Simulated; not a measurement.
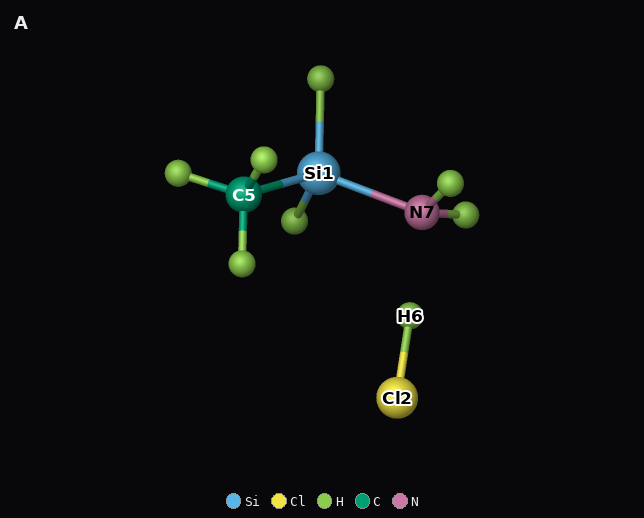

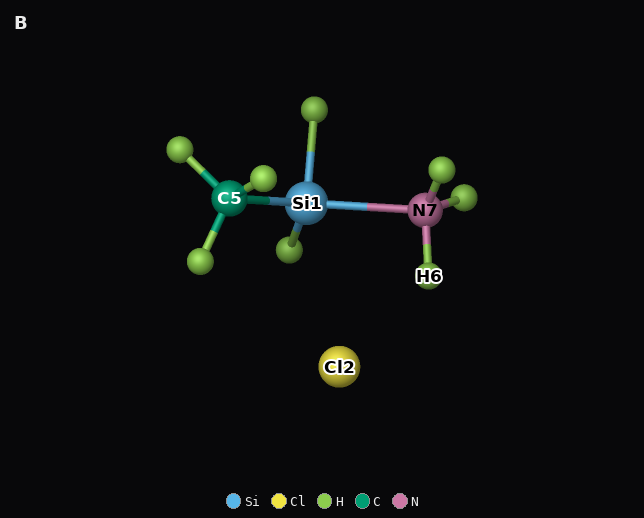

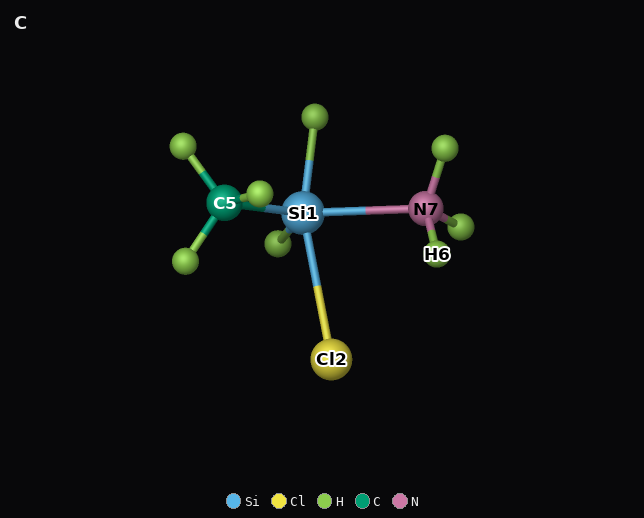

Three stationary points along one reaction path, in mixed order. Sticks follow a distance rule, so a partial bond may show as a full stick or not at all. Charge 0, singlet. Geometries: PBE0-D4/def2-TZVP; all other levels are single points on them, and energies count from the start as drawn. Program: an electronic-structure code. In CBS estimates cores are frozen, and CCSD(T) − MP2 is taken in the smaller basis.

Which panel shows the transition state?

B.

Which bonds form and which break from C to A?

Formed: Cl2–H6; broken: Si1–Cl2, H6–N7. At the saddle point Cl2···H6 is 1.97 Å, Si1···Cl2 is 2.70 Å, H6···N7 is 1.06 Å.

Give the electronic barrier and the reaction energy from C to A in eV (no zero-point energy) with CCSD(T)/CBS (MP2 limit from def2-TZVPP and def2-QZVPP plus CCSD(T) − MP2); ωB97M-V/def2-TZVPP.

```json
{"level": "CCSD(T)/CBS (MP2 limit from def2-TZVPP and def2-QZVPP plus CCSD(T) − MP2)", "barrier": "0.042", "reaction energy": "−0.265"}
{"level": "ωB97M-V/def2-TZVPP", "barrier": "0.044", "reaction energy": "−0.235"}
```

Time and hardware: 3 of the runs behind this (wB97M-V/def2-TZVPP; inputs of 12 atoms) needed 9 to 10 s of wall time each, on 4 threads of Arm Neoverse V1. Launch command: `dft run in.yaml --threads 4 --pin off --events-out ev --progress --plain --max-ram 9574MiB`. The hosts were shared, and the program was a development build.
